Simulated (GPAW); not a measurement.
# Eigenchannels: C₂ in line between two Mo chains

The transmission of C₂ in line between two Mo chains is taken apart here into eigenchannels, independent ways through the junction (PBE in GPAW, DZP basis). They are numbered by size at each energy, so that one number can stand for different waves at different energies. The atoms stand where they were built, without relaxation. Both spins are treated alike.

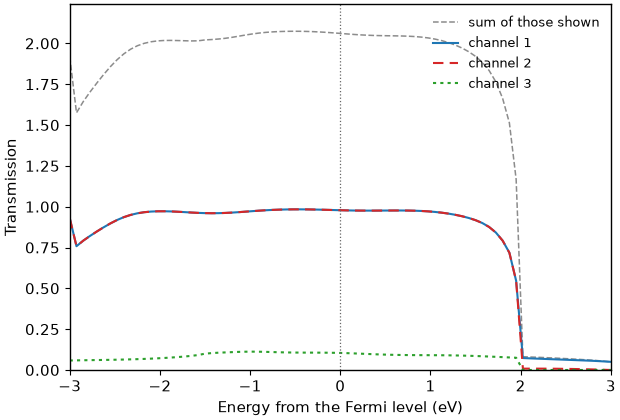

At the Fermi level channel 1, channel 2 and channel 3 pass 0.98, 0.98 and 0.10 of an electron wave for each spin. In this window channel 2 passes more than a tenth only up to 1.95 eV. The leads are straight, evenly spaced chains, which a free chain of such atoms needn't be.

Unless a measurement is named, the values are calculated.

Measured cost: 6.4 min on 1 thread of Arm Neoverse N1, shared host (GPAW, transmission, PBE, LCAO, Mo7C, 16 atoms, k-mesh 1×1×3, basis dzp, transverse mesh 1×1).
